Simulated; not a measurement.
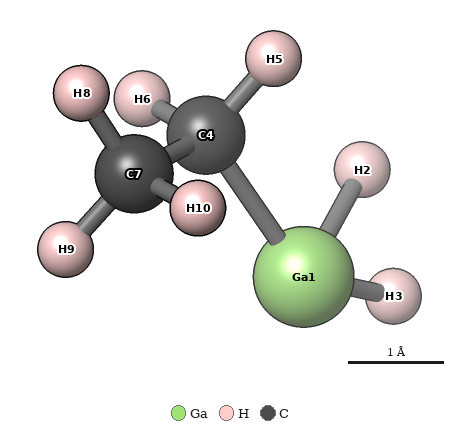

Fig. 1: The structure as given in the input (ball-and-stick view, seen at a tilt; atoms are numbered from 1 in the order of the input). Sticks mark near contacts. Bond lengths as drawn: C–C 1.52 Å, C–Ga 1.99 Å, C–H 1.09 Å and Ga–H 1.58 to 1.86 Å.

## C2H7Ga: molecular dynamics (part 1 of 3)

The run: molecular dynamics of C2H7Ga. Method and program: RKS PBE0-D4/def2-mTZVP.

It belongs to a series of runs on one base structure; here: dynamics from the highest image of the converged band. Figures and captions count atoms from 1; the log counts them from 0 in places.

Output:
```
Engine: dft, aarch64-unknown-linux-gnu
Functional definition: PBE0
  parameter a = 0.25
  parameter kappa = 0.804
  parameter beta = 0.06672455060314922
  exchange = (1 - a)*pbe_x(kappa = kappa, mu = beta*pi^2/3) + a*exact_x
  correlation = pbe_c(beta = beta)
989 factors; integrals over basis functions are off by at most 5.3e-4 eV
mean field evaluation 1: about -54545.2576 eV, gradient 6.2e1 eV
mean field evaluation 2: about -54535.4973 eV, gradient 8.4e1 eV
mean field evaluation 4: about -54553.6531 eV, gradient 6.2e0 eV
mean field evaluation 8: about -54553.8459 eV, gradient 5.5e-1 eV
mean field evaluation 16: about -54553.8465 eV, gradient 4.3e-5 eV
mean field -54553.84646036 eV, -2004.8168794931 hartree, gradient 4.3e-5 eV, S^2 0.000000; 0 other end points of the search recorded, 0 dependent functions left out
the calculation of the forces begins
reference -54553.84649304 eV, -2004.8168806941 hartree; 25, 25 occupied and 70, 70 virtual orbitals, 989 factors
md step     0: t =     0.00 fs  T =   100.0 K  F+E_penalty+E_count = -54553.98390688 eV  E_kin = 0.103408 eV  conserved = -54553.88049888 eV  (27 SCF iters)
these checks for a lower state are left out or cut short: starts, cluster_reference, orbital_swaps, neighbouring_geometries, increment
989 factors; integrals over basis functions are off by at most 5.2e-4 eV
mean field -54553.84287283 eV, -2004.8167476536 hartree, gradient 2.1e-5 eV, S^2 0.000000; 0 other end points of the search recorded, 0 dependent functions left out
the calculation of the forces begins
reference -54553.84290547 eV, -2004.8167488533 hartree; 25, 25 occupied and 70, 70 virtual orbitals, 989 factors
md step     1: t =     0.50 fs  T =    96.6 K  F+E_penalty+E_count = -54553.98035836 eV  E_kin = 0.099910 eV  conserved = -54553.88044835 eV  (24 SCF iters)
[... from here on the SCF iterations and repeated set-up lines of each step are left out, up to the last step ...]
md step     2: t =     1.00 fs  T =    87.4 K  F+E_penalty+E_count = -54553.97066187 eV  E_kin = 0.090375 eV  conserved = -54553.88028728 eV  (24 SCF iters)
md step     3: t =     1.50 fs  T =    74.8 K  F+E_penalty+E_count = -54553.95737282 eV  E_kin = 0.077309 eV  conserved = -54553.88006396 eV  (26 SCF iters)
md step     4: t =     2.00 fs  T =    62.0 K  F+E_penalty+E_count = -54553.94399442 eV  E_kin = 0.064140 eV  conserved = -54553.87985477 eV  (25 SCF iters)
md step     5: t =     2.50 fs  T =    52.3 K  F+E_penalty+E_count = -54553.93379391 eV  E_kin = 0.054060 eV  conserved = -54553.87973373 eV  (24 SCF iters)
md step     6: t =     3.00 fs  T =    47.3 K  F+E_penalty+E_count = -54553.92866579 eV  E_kin = 0.048927 eV  conserved = -54553.87973853 eV  (25 SCF iters)
md step     7: t =     3.50 fs  T =    47.1 K  F+E_penalty+E_count = -54553.92855280 eV  E_kin = 0.048700 eV  conserved = -54553.87985298 eV  (26 SCF iters)
md step     8: t =     4.00 fs  T =    50.0 K  F+E_penalty+E_count = -54553.93168734 eV  E_kin = 0.051670 eV  conserved = -54553.88001698 eV  (26 SCF iters)
md step     9: t =     4.50 fs  T =    53.5 K  F+E_penalty+E_count = -54553.93550731 eV  E_kin = 0.055351 eV  conserved = -54553.88015680 eV  (26 SCF iters)
md step    10: t =     5.00 fs  T =    55.7 K  F+E_penalty+E_count = -54553.93779279 eV  E_kin = 0.057575 eV  conserved = -54553.88021730 eV  (26 SCF iters)
md step    11: t =     5.50 fs  T =    55.5 K  F+E_penalty+E_count = -54553.93753619 eV  E_kin = 0.057357 eV  conserved = -54553.88017920 eV  (24 SCF iters)
md step    12: t =     6.00 fs  T =    53.4 K  F+E_penalty+E_count = -54553.93526677 eV  E_kin = 0.055208 eV  conserved = -54553.88005853 eV  (25 SCF iters)
md step    13: t =     6.50 fs  T =    51.2 K  F+E_penalty+E_count = -54553.93282166 eV  E_kin = 0.052927 eV  conserved = -54553.87989437 eV  (24 SCF iters)
md step    14: t =     7.00 fs  T =    51.3 K  F+E_penalty+E_count = -54553.93274548 eV  E_kin = 0.053012 eV  conserved = -54553.87973298 eV  (24 SCF iters)
md step    15: t =     7.50 fs  T =    56.0 K  F+E_penalty+E_count = -54553.93756324 eV  E_kin = 0.057949 eV  conserved = -54553.87961427 eV  (24 SCF iters)
md step    16: t =     8.00 fs  T =    67.3 K  F+E_penalty+E_count = -54553.94914211 eV  E_kin = 0.069579 eV  conserved = -54553.87956300 eV  (24 SCF iters)
md step    17: t =     8.50 fs  T =    85.8 K  F+E_penalty+E_count = -54553.96829092 eV  E_kin = 0.088707 eV  conserved = -54553.87958406 eV  (24 SCF iters)
md step    18: t =     9.00 fs  T =   111.2 K  F+E_penalty+E_count = -54553.99467961 eV  E_kin = 0.115019 eV  conserved = -54553.87966100 eV  (26 SCF iters)
md step    19: t =     9.50 fs  T =   142.5 K  F+E_penalty+E_count = -54554.02710342 eV  E_kin = 0.147346 eV  conserved = -54553.87975771 eV  (26 SCF iters)
md step    20: t =    10.00 fs  T =   178.2 K  F+E_penalty+E_count = -54554.06406222 eV  E_kin = 0.184238 eV  conserved = -54553.87982431 eV  (30 SCF iters)
md step    21: t =    10.50 fs  T =   217.3 K  F+E_penalty+E_count = -54554.10456030 eV  E_kin = 0.224753 eV  conserved = -54553.87980776 eV  (26 SCF iters)
md step    22: t =    11.00 fs  T =   260.4 K  F+E_penalty+E_count = -54554.14894980 eV  E_kin = 0.269280 eV  conserved = -54553.87967010 eV  (30 SCF iters)
md step    23: t =    11.50 fs  T =   309.6 K  F+E_penalty+E_count = -54554.19953370 eV  E_kin = 0.320118 eV  conserved = -54553.87941590 eV  (29 SCF iters)
md step    24: t =    12.00 fs  T =   368.8 K  F+E_penalty+E_count = -54554.26051739 eV  E_kin = 0.381384 eV  conserved = -54553.87913293 eV  (30 SCF iters)
md step    25: t =    12.50 fs  T =   442.6 K  F+E_penalty+E_count = -54554.33672259 eV  E_kin = 0.457734 eV  conserved = -54553.87898865 eV  (29 SCF iters, 3 dispersion substeps)
md step    26: t =    13.00 fs  T =   533.1 K  F+E_penalty+E_count = -54554.43057544 eV  E_kin = 0.551239 eV  conserved = -54553.87933622 eV  (29 SCF iters, 3 dispersion substeps)
md step    27: t =    13.50 fs  T =   636.6 K  F+E_penalty+E_count = -54554.53893259 eV  E_kin = 0.658270 eV  conserved = -54553.88066237 eV  (29 SCF iters, 3 dispersion substeps)
md step    28: t =    14.00 fs  T =   737.6 K  F+E_penalty+E_count = -54554.64633069 eV  E_kin = 0.762698 eV  conserved = -54553.88363282 eV  (29 SCF iters, 3 dispersion substeps)
md step    29: t =    14.50 fs  T =   799.3 K  F+E_penalty+E_count = -54554.71440236 eV  E_kin = 0.826570 eV  conserved = -54553.88783248 eV  (29 SCF iters, 3 dispersion substeps)
md step    30: t =    15.00 fs  T =   779.4 K  F+E_penalty+E_count = -54554.69574577 eV  E_kin = 0.806009 eV  conserved = -54553.88973654 eV  (30 SCF iters, 3 dispersion substeps)
md step    31: t =    15.50 fs  T =   682.5 K  F+E_penalty+E_count = -54554.58886691 eV  E_kin = 0.705789 eV  conserved = -54553.88307757 eV  (30 SCF iters, 3 dispersion substeps)
md step    32: t =    16.00 fs  T =   619.3 K  F+E_penalty+E_count = -54554.51249534 eV  E_kin = 0.640373 eV  conserved = -54553.87212277 eV  (30 SCF iters, 3 dispersion substeps)
md step    33: t =    16.50 fs  T =   721.2 K  F+E_penalty+E_count = -54554.62099721 eV  E_kin = 0.745796 eV  conserved = -54553.87520157 eV  (29 SCF iters, 3 dispersion substeps)
md step    34: t =    17.00 fs  T =   951.7 K  F+E_penalty+E_count = -54554.87155366 eV  E_kin = 0.984100 eV  conserved = -54553.88745355 eV  (30 SCF iters, 3 dispersion substeps)
md step    35: t =    17.50 fs  T =  1153.4 K  F+E_penalty+E_count = -54555.08452065 eV  E_kin = 1.192731 eV  conserved = -54553.89178995 eV  (29 SCF iters, 3 dispersion substeps)
md step    36: t =    18.00 fs  T =  1241.4 K  F+E_penalty+E_count = -54555.17252160 eV  E_kin = 1.283664 eV  conserved = -54553.88885713 eV  (29 SCF iters, 3 dispersion substeps)
md step    37: t =    18.50 fs  T =  1232.7 K  F+E_penalty+E_count = -54555.15924017 eV  E_kin = 1.274727 eV  conserved = -54553.88451304 eV  (30 SCF iters, 3 dispersion substeps)
md step    38: t =    19.00 fs  T =  1180.6 K  F+E_penalty+E_count = -54555.10241475 eV  E_kin = 1.220823 eV  conserved = -54553.88159211 eV  (30 SCF iters, 3 dispersion substeps)
md step    39: t =    19.50 fs  T =  1119.8 K  F+E_penalty+E_count = -54555.03762107 eV  E_kin = 1.157915 eV  conserved = -54553.87970588 eV  (27 SCF iters, 3 dispersion substeps)
md step    40: t =    20.00 fs  T =  1077.8 K  F+E_penalty+E_count = -54554.99309368 eV  E_kin = 1.114525 eV  conserved = -54553.87856826 eV  (31 SCF iters, 3 dispersion substeps)
md step    41: t =    20.50 fs  T =  1075.6 K  F+E_penalty+E_count = -54554.99030721 eV  E_kin = 1.112230 eV  conserved = -54553.87807700 eV  (30 SCF iters, 3 dispersion substeps)
md step    42: t =    21.00 fs  T =  1121.6 K  F+E_penalty+E_count = -54555.03787425 eV  E_kin = 1.159836 eV  conserved = -54553.87803791 eV  (30 SCF iters, 3 dispersion substeps)
md step    43: t =    21.50 fs  T =  1216.3 K  F+E_penalty+E_count = -54555.13632332 eV  E_kin = 1.257737 eV  conserved = -54553.87858621 eV  (30 SCF iters, 3 dispersion substeps)
md step    44: t =    22.00 fs  T =  1349.9 K  F+E_penalty+E_count = -54555.27621497 eV  E_kin = 1.395946 eV  conserved = -54553.88026902 eV  (29 SCF iters, 3 dispersion substeps)
md step    45: t =    22.50 fs  T =  1490.2 K  F+E_penalty+E_count = -54555.42474097 eV  E_kin = 1.541029 eV  conserved = -54553.88371212 eV  (30 SCF iters, 3 dispersion substeps)
md step    46: t =    23.00 fs  T =  1597.3 K  F+E_penalty+E_count = -54555.54085313 eV  E_kin = 1.651770 eV  conserved = -54553.88908306 eV  (29 SCF iters, 3 dispersion substeps)
md step    47: t =    23.50 fs  T =  1607.7 K  F+E_penalty+E_count = -54555.55755737 eV  E_kin = 1.662483 eV  conserved = -54553.89507468 eV  (28 SCF iters, 3 dispersion substeps)
md step    48: t =    24.00 fs  T =  1462.6 K  F+E_penalty+E_count = -54555.40490973 eV  E_kin = 1.512458 eV  conserved = -54553.89245170 eV  (28 SCF iters, 3 dispersion substeps)
md step    49: t =    24.50 fs  T =  1245.6 K  F+E_penalty+E_count = -54555.16245167 eV  E_kin = 1.288025 eV  conserved = -54553.87442687 eV  (29 SCF iters, 3 dispersion substeps)
md step    50: t =    25.00 fs  T =  1191.6 K  F+E_penalty+E_count = -54555.09951144 eV  E_kin = 1.232233 eV  conserved = -54553.86727858 eV  (30 SCF iters, 3 dispersion substeps)
md step    51: t =    25.50 fs  T =  1377.7 K  F+E_penalty+E_count = -54555.31014708 eV  E_kin = 1.424615 eV  conserved = -54553.88553192 eV  (30 SCF iters, 3 dispersion substeps)
md step    52: t =    26.00 fs  T =  1591.4 K  F+E_penalty+E_count = -54555.54188035 eV  E_kin = 1.645652 eV  conserved = -54553.89622818 eV  (29 SCF iters, 3 dispersion substeps)
md step    53: t =    26.50 fs  T =  1657.0 K  F+E_penalty+E_count = -54555.60616042 eV  E_kin = 1.713424 eV  conserved = -54553.89273665 eV  (29 SCF iters, 3 dispersion substeps)
md step    54: t =    27.00 fs  T =  1581.7 K  F+E_penalty+E_count = -54555.52156079 eV  E_kin = 1.635561 eV  conserved = -54553.88600016 eV  (29 SCF iters, 3 dispersion substeps)
md step    55: t =    27.50 fs  T =  1448.0 K  F+E_penalty+E_count = -54555.37915379 eV  E_kin = 1.497311 eV  conserved = -54553.88184299 eV  (29 SCF iters, 3 dispersion substeps)
md step    56: t =    28.00 fs  T =  1307.5 K  F+E_penalty+E_count = -54555.23073847 eV  E_kin = 1.352024 eV  conserved = -54553.87871415 eV  (30 SCF iters, 3 dispersion substeps)
md step    57: t =    28.50 fs  T =  1209.6 K  F+E_penalty+E_count = -54555.12811907 eV  E_kin = 1.250834 eV  conserved = -54553.87728462 eV  (29 SCF iters, 3 dispersion substeps)
md step    58: t =    29.00 fs  T =  1179.4 K  F+E_penalty+E_count = -54555.09641688 eV  E_kin = 1.219592 eV  conserved = -54553.87682526 eV  (26 SCF iters, 3 dispersion substeps)
md step    59: t =    29.50 fs  T =  1224.2 K  F+E_penalty+E_count = -54555.14318914 eV  E_kin = 1.265960 eV  conserved = -54553.87722884 eV  (24 SCF iters, 3 dispersion substeps)
md step    60: t =    30.00 fs  T =  1337.0 K  F+E_penalty+E_count = -54555.26139005 eV  E_kin = 1.382547 eV  conserved = -54553.87884304 eV  (29 SCF iters, 3 dispersion substeps)
md step    61: t =    30.50 fs  T =  1488.1 K  F+E_penalty+E_count = -54555.42129268 eV  E_kin = 1.538767 eV  conserved = -54553.88252596 eV  (28 SCF iters, 3 dispersion substeps)
md step    62: t =    31.00 fs  T =  1627.5 K  F+E_penalty+E_count = -54555.57083942 eV  E_kin = 1.682980 eV  conserved = -54553.88785899 eV  (29 SCF iters, 3 dispersion substeps)
md step    63: t =    31.50 fs  T =  1686.7 K  F+E_penalty+E_count = -54555.63929520 eV  E_kin = 1.744197 eV  conserved = -54553.89509785 eV  (29 SCF iters, 3 dispersion substeps)
md step    64: t =    32.00 fs  T =  1583.6 K  F+E_penalty+E_count = -54555.53337861 eV  E_kin = 1.637533 eV  conserved = -54553.89584526 eV  (28 SCF iters, 3 dispersion substeps)
md step    65: t =    32.50 fs  T =  1358.1 K  F+E_penalty+E_count = -54555.28381170 eV  E_kin = 1.404428 eV  conserved = -54553.87938349 eV  (29 SCF iters, 3 dispersion substeps)
md step    66: t =    33.00 fs  T =  1241.6 K  F+E_penalty+E_count = -54555.14978307 eV  E_kin = 1.283936 eV  conserved = -54553.86584663 eV  (30 SCF iters, 3 dispersion substeps)
md step    67: t =    33.50 fs  T =  1382.3 K  F+E_penalty+E_count = -54555.31157773 eV  E_kin = 1.429458 eV  conserved = -54553.88211974 eV  (29 SCF iters, 3 dispersion substeps)
md step    68: t =    34.00 fs  T =  1599.4 K  F+E_penalty+E_count = -54555.55037310 eV  E_kin = 1.653940 eV  conserved = -54553.89643326 eV  (28 SCF iters, 3 dispersion substeps)
md step    69: t =    34.50 fs  T =  1680.0 K  F+E_penalty+E_count = -54555.63140903 eV  E_kin = 1.737274 eV  conserved = -54553.89413511 eV  (29 SCF iters, 3 dispersion substeps)
md step    70: t =    35.00 fs  T =  1607.3 K  F+E_penalty+E_count = -54555.54892693 eV  E_kin = 1.662032 eV  conserved = -54553.88689498 eV  (28 SCF iters, 3 dispersion substeps)
md step    71: t =    35.50 fs  T =  1465.8 K  F+E_penalty+E_count = -54555.39772335 eV  E_kin = 1.515776 eV  conserved = -54553.88194723 eV  (29 SCF iters, 3 dispersion substeps)
md step    72: t =    36.00 fs  T =  1320.4 K  F+E_penalty+E_count = -54555.24412035 eV  E_kin = 1.365376 eV  conserved = -54553.87874484 eV  (29 SCF iters, 3 dispersion substeps)
md step    73: t =    36.50 fs  T =  1218.0 K  F+E_penalty+E_count = -54555.13691597 eV  E_kin = 1.259468 eV  conserved = -54553.87744816 eV  (29 SCF iters, 3 dispersion substeps)
md step    74: t =    37.00 fs  T =  1182.0 K  F+E_penalty+E_count = -54555.09949987 eV  E_kin = 1.222303 eV  conserved = -54553.87719690 eV  (25 SCF iters, 3 dispersion substeps)
md step    75: t =    37.50 fs  T =  1217.1 K  F+E_penalty+E_count = -54555.13629749 eV  E_kin = 1.258574 eV  conserved = -54553.87772302 eV  (25 SCF iters, 3 dispersion substeps)
md step    76: t =    38.00 fs  T =  1314.4 K  F+E_penalty+E_count = -54555.23842241 eV  E_kin = 1.359143 eV  conserved = -54553.87927908 eV  (29 SCF iters, 3 dispersion substeps)
md step    77: t =    38.50 fs  T =  1446.4 K  F+E_penalty+E_count = -54555.37828641 eV  E_kin = 1.495642 eV  conserved = -54553.88264392 eV  (29 SCF iters, 3 dispersion substeps)
md step    78: t =    39.00 fs  T =  1565.6 K  F+E_penalty+E_count = -54555.50684680 eV  E_kin = 1.618910 eV  conserved = -54553.88793719 eV  (28 SCF iters, 3 dispersion substeps)
md step    79: t =    39.50 fs  T =  1602.4 K  F+E_penalty+E_count = -54555.55191707 eV  E_kin = 1.656984 eV  conserved = -54553.89493276 eV  (27 SCF iters, 3 dispersion substeps)
md step    80: t =    40.00 fs  T =  1480.1 K  F+E_penalty+E_count = -54555.42605997 eV  E_kin = 1.530579 eV  conserved = -54553.89548074 eV  (29 SCF iters, 3 dispersion substeps)
md step    81: t =    40.50 fs  T =  1242.7 K  F+E_penalty+E_count = -54555.16374322 eV  E_kin = 1.285023 eV  conserved = -54553.87871994 eV  (29 SCF iters, 3 dispersion substeps)
md step    82: t =    41.00 fs  T =  1126.4 K  F+E_penalty+E_count = -54555.02970097 eV  E_kin = 1.164754 eV  conserved = -54553.86494711 eV  (30 SCF iters, 3 dispersion substeps)
md step    83: t =    41.50 fs  T =  1281.7 K  F+E_penalty+E_count = -54555.20709615 eV  E_kin = 1.325354 eV  conserved = -54553.88174185 eV  (29 SCF iters, 3 dispersion substeps)
md step    84: t =    42.00 fs  T =  1521.3 K  F+E_penalty+E_count = -54555.46975749 eV  E_kin = 1.573194 eV  conserved = -54553.89656387 eV  (29 SCF iters, 3 dispersion substeps)
md step    85: t =    42.50 fs  T =  1624.6 K  F+E_penalty+E_count = -54555.57448146 eV  E_kin = 1.679973 eV  conserved = -54553.89450843 eV  (29 SCF iters, 3 dispersion substeps)
md step    86: t =    43.00 fs  T =  1569.8 K  F+E_penalty+E_count = -54555.51067883 eV  E_kin = 1.623249 eV  conserved = -54553.88743020 eV  (29 SCF iters, 3 dispersion substeps)
md step    87: t =    43.50 fs  T =  1437.6 K  F+E_penalty+E_count = -54555.36887814 eV  E_kin = 1.486567 eV  conserved = -54553.88231096 eV  (30 SCF iters, 3 dispersion substeps)
md step    88: t =    44.00 fs  T =  1296.9 K  F+E_penalty+E_count = -54555.22014311 eV  E_kin = 1.341049 eV  conserved = -54553.87909397 eV  (29 SCF iters, 3 dispersion substeps)
md step    89: t =    44.50 fs  T =  1195.6 K  F+E_penalty+E_count = -54555.11393947 eV  E_kin = 1.236371 eV  conserved = -54553.87756894 eV  (30 SCF iters, 3 dispersion substeps)
md step    90: t =    45.00 fs  T =  1159.8 K  F+E_penalty+E_count = -54555.07635607 eV  E_kin = 1.199303 eV  conserved = -54553.87705313 eV  (24 SCF iters, 3 dispersion substeps)
md step    91: t =    45.50 fs  T =  1197.7 K  F+E_penalty+E_count = -54555.11589851 eV  E_kin = 1.238487 eV  conserved = -54553.87741189 eV  (24 SCF iters, 3 dispersion substeps)
md step    92: t =    46.00 fs  T =  1302.9 K  F+E_penalty+E_count = -54555.22633061 eV  E_kin = 1.347339 eV  conserved = -54553.87899131 eV  (30 SCF iters, 3 dispersion substeps)
md step    93: t =    46.50 fs  T =  1448.6 K  F+E_penalty+E_count = -54555.38050849 eV  E_kin = 1.497968 eV  conserved = -54553.88254033 eV  (28 SCF iters, 3 dispersion substeps)
md step    94: t =    47.00 fs  T =  1583.6 K  F+E_penalty+E_count = -54555.52602944 eV  E_kin = 1.637586 eV  conserved = -54553.88844349 eV  (29 SCF iters, 3 dispersion substeps)
```

Timing: the PBE0-D4/def2-mTZVP dynamics run behind this (10 atoms in its input) took 7.2 min (wall time) on 2 threads of Arm Neoverse V1, with a peak memory of 0.19 GiB. Launch command: `dft run input.yaml --threads 2 --pin off --max-ram 3072MiB --backend cpu --events-out ev --progress --plain --runs-dir out`. The host was shared, and the program was a development build.
